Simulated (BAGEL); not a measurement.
# FGeH3P− (SMILES [F][GeH-][PH2]): HF/aug-cc-pVDZ (density fitting with qzvpp-jkfit)

Aim: the vertical singlet–triplet gap of FGeH3P− at HF/aug-cc-pVDZ (density fitting with qzvpp-jkfit), from 2 runs. 

The calculation is run with BAGEL 1.2.2.

### 1 Starting point

FGeH3P− has 6 atoms, charge -1, and is taken as a singlet. SMILES: `[F][GeH-][PH2]`. Geometry: a GFN2-xTB relaxation, a rough one for these elements and not checked as a minimum.

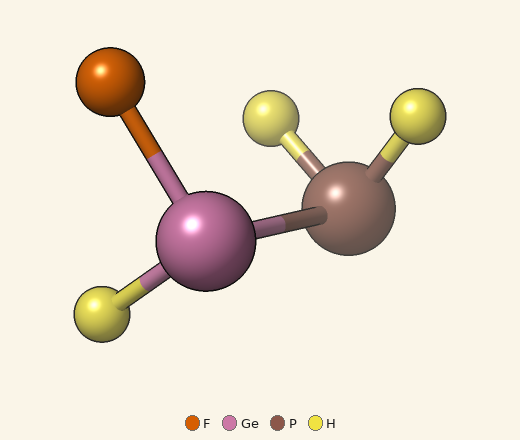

The structure, seen from a chosen angle (fluorine orange, germanium pink, phosphorus brown, hydrogen yellow).

### 2 The energy at HF/aug-cc-pVDZ (density fitting with qzvpp-jkfit)

The input, input.json:

```json
{ "bagel": [

{
  "title": "molecule",
  "basis": "aug-cc-pvdz.json",
  "df_basis": "qzvpp-jkfit",
  "angstrom": "true",
  "geometry": [
    { "atom": "F", "xyz": [   -1.992760,   -0.434340,    0.179850 ] },
    { "atom": "Ge", "xyz": [   -0.247940,   -1.315380,    0.180590 ] },
    { "atom": "P", "xyz": [    1.235410,    0.634070,    0.129080 ] },
    { "atom": "H", "xyz": [   -0.168730,   -1.330970,   -1.544590 ] },
    { "atom": "H", "xyz": [    0.252610,    1.445790,   -0.367950 ] },
    { "atom": "H", "xyz": [    0.921410,    1.000820,    1.423010 ] }
  ]
},
{
  "title": "hf",
  "charge": -1
},
{
  "title": "print",
  "file": "orbitals.molden",
  "orbitals": "true"
}

]}
```

The basis set aug-cc-pVDZ is read from a file made from the Basis Set Exchange's data (not shown).

Run with:

```sh
$ BAGEL_NUM_THREADS=1 BAGEL input.json > input.out
```

Log:

```text
* using 1 threads per process

  ===============================================================
  ===============================================================

  *** Geometry ***

  { "atom" : "F", "xyz" : [     -3.765771,     -0.820784,      0.339867 ] },
  { "atom" : "Ge", "xyz" : [     -0.468539,     -2.485708,      0.341266 ] },
  { "atom" : "P", "xyz" : [      2.334587,      1.198219,      0.243926 ] },
  { "atom" : "H", "xyz" : [     -0.318853,     -2.515169,     -2.918852 ] },
  { "atom" : "H", "xyz" : [      0.477364,      2.732147,     -0.695325 ] },
  { "atom" : "H", "xyz" : [      1.741213,      1.891276,      2.689099 ] },

  Number of auxiliary basis functions:      525

  Since a DF basis is specified, we compute 2- and 3-index integrals:
    o Being stored without compression. Storage requirement is 0.054 GB

  Number of basis functions:      113
  Number of electrons      :       59

    * METHOD: MOLECULE                             0.36

  *** RHF ***

  === Nuclear Repulsion ===
   243.8416714503

      * DIIS with orbital gradients will be used.

  === RHF iteration (aug-cc-pvdz.json) ===
      0      -2517.06403905          0.01451414           0.14
      1      -2517.15434392          0.01398555           0.13
      2      -2517.31727637          0.00170521           0.14
      3      -2517.32105358          0.00047771           0.14
      4      -2517.32145123          0.00017477           0.13
      5      -2517.32151213          0.00005047           0.13
      6      -2517.32151720          0.00001432           0.14
      7      -2517.32151761          0.00000524           0.14
      8      -2517.32151766          0.00000252           0.14
      9      -2517.32151767          0.00000074           0.14
     10      -2517.32151767          0.00000029           0.13
     11      -2517.32151767          0.00000010           0.13
     12      -2517.32151767          0.00000003           0.13
     13      -2517.32151767          0.00000001           0.13
     14      -2517.32151767          0.00000001           0.13
    * SCF iteration converged.

    * Permanent dipole moment:
           (   -0.482207,     0.094726,    -0.311366) a.u.

    * METHOD: HF                                   2.35

    * METHOD: PRINT                                0.03

  ===============================================================
```

Wall time 2.9 s (1 thread of Arm Neoverse V1, shared host); peak memory 0.18 GiB.

### 3 The triplet at the same level

The input, calc.json:

```json
{ "bagel": [

{
  "title": "molecule",
  "basis": "aug-cc-pvdz.json",
  "df_basis": "qzvpp-jkfit",
  "angstrom": true,
  "geometry": [
    { "atom": "F", "xyz": [   -1.992760,   -0.434340,    0.179850 ] },
    { "atom": "Ge", "xyz": [   -0.247940,   -1.315380,    0.180590 ] },
    { "atom": "P", "xyz": [    1.235410,    0.634070,    0.129080 ] },
    { "atom": "H", "xyz": [   -0.168730,   -1.330970,   -1.544590 ] },
    { "atom": "H", "xyz": [    0.252610,    1.445790,   -0.367950 ] },
    { "atom": "H", "xyz": [    0.921410,    1.000820,    1.423010 ] }
  ]
},
{
  "title": "uhf",
  "charge": -1,
  "nopen": 2
},
{
  "title": "print",
  "file": "orbitals.molden",
  "orbitals": true
}

]}
```

The basis set aug-cc-pVDZ is read from a file made from the Basis Set Exchange's data (not shown).

Run with:

```sh
$ BAGEL_NUM_THREADS=1 BAGEL calc.json > calc.out
```

Log:

```text
* using 1 threads per process

  ===============================================================
  ===============================================================

  *** Geometry ***

  { "atom" : "F", "xyz" : [     -3.765771,     -0.820784,      0.339867 ] },
  { "atom" : "Ge", "xyz" : [     -0.468539,     -2.485708,      0.341266 ] },
  { "atom" : "P", "xyz" : [      2.334587,      1.198219,      0.243926 ] },
  { "atom" : "H", "xyz" : [     -0.318853,     -2.515169,     -2.918852 ] },
  { "atom" : "H", "xyz" : [      0.477364,      2.732147,     -0.695325 ] },
  { "atom" : "H", "xyz" : [      1.741213,      1.891276,      2.689099 ] },

  Number of auxiliary basis functions:      525

  Since a DF basis is specified, we compute 2- and 3-index integrals:
    o Being stored without compression. Storage requirement is 0.054 GB

  Number of basis functions:      113
  Number of electrons      :       59

    * METHOD: MOLECULE                             0.35

  *** Open-shell HF ***

  === Nuclear Repulsion ===
   243.8416714503

      * DIIS with orbital gradients will be used.

  === UHF iteration (aug-cc-pvdz.json) ===
      0      -2516.91561823          0.02816366           0.26
      1      -2516.96698150          0.03262926           0.26
      2      -2517.06996188          0.02018154           0.28
      3      -2517.20670068          0.00264244           0.28
      4      -2517.21074564          0.00087824           0.26
      5      -2517.21175370          0.00043584           0.27
      6      -2517.21218123          0.00017649           0.27
      7      -2517.21232726          0.00011651           0.27
      8      -2517.21240092          0.00008692           0.26
      9      -2517.21247241          0.00008186           0.26
     10      -2517.21255301          0.00007192           0.26
     11      -2517.21266342          0.00006255           0.26
     12      -2517.21273668          0.00005817           0.26
     13      -2517.21276644          0.00005584           0.26
     14      -2517.21283576          0.00005152           0.27
     15      -2517.21292554          0.00004194           0.26
     16      -2517.21297972          0.00003558           0.26
     17      -2517.21303161          0.00003296           0.27
     18      -2517.21303754          0.00003056           0.26
     19      -2517.21306240          0.00002642           0.26
     20      -2517.21309073          0.00002340           0.26
     21      -2517.21310787          0.00001952           0.26
     22      -2517.21311457          0.00002091           0.26
     23      -2517.21312481          0.00001561           0.26
     24      -2517.21312984          0.00001447           0.26
     25      -2517.21313423          0.00001214           0.26
     26      -2517.21313900          0.00000789           0.26
     27      -2517.21313963          0.00000752           0.26
     28      -2517.21314199          0.00000435           0.26
     29      -2517.21314275          0.00000276           0.26
     30      -2517.21314322          0.00000211           0.26
     31      -2517.21314341          0.00000129           0.26
     32      -2517.21314346          0.00000102           0.26
     33      -2517.21314349          0.00000080           0.26
     34      -2517.21314351          0.00000059           0.26
     35      -2517.21314352          0.00000052           0.26
     36      -2517.21314353          0.00000048           0.26
     37      -2517.21314353          0.00000044           0.26
     38      -2517.21314353          0.00000041           0.27
     39      -2517.21314353          0.00000039           0.27
     40      -2517.21314353          0.00000037           0.26
     41      -2517.21314354          0.00000035           0.27
     42      -2517.21314354          0.00000034           0.26
     43      -2517.21314354          0.00000030           0.26
     44      -2517.21314355          0.00000021           0.26
     45      -2517.21314355          0.00000017           0.26
     46      -2517.21314355          0.00000015           0.26
     47      -2517.21314355          0.00000013           0.27
     48      -2517.21314355          0.00000008           0.27
     49      -2517.21314355          0.00000004           0.27
     50      -2517.21314355          0.00000003           0.26
     51      -2517.21314355          0.00000002           0.26
     52      -2517.21314355          0.00000001           0.26
     53      -2517.21314355          0.00000001           0.26
    * SCF iteration converged.

    * S^2 (UHF) is 2.0322

    * Permanent dipole moment:
           (    0.923874,    -2.681363,     0.095706) a.u.

    * METHOD: UHF                                 14.46

    * METHOD: PRINT                                0.03

  ===============================================================
```

Wall time 15 s (1 thread of Arm Neoverse V1, shared host); peak memory 0.18 GiB.

### 4 Results

At HF/aug-cc-pVDZ (density fitting with qzvpp-jkfit):

| quantity | value |
| --- | --- |
| singlet: total energy | -2517.32152 Eh |
| singlet: HOMO energy | -3.17 eV |
| singlet: LUMO energy | 4.08 eV |
| singlet: HOMO–LUMO gap | 7.25 eV |
| triplet: total energy | -2517.21314 Eh |
| triplet: ⟨S²⟩ | 2.032 |
| vertical energy of the triplet above the singlet | 2.949 eV |

What this shows: At this shape the triplet lies 2.95 eV (68 kcal/mol) above the singlet.
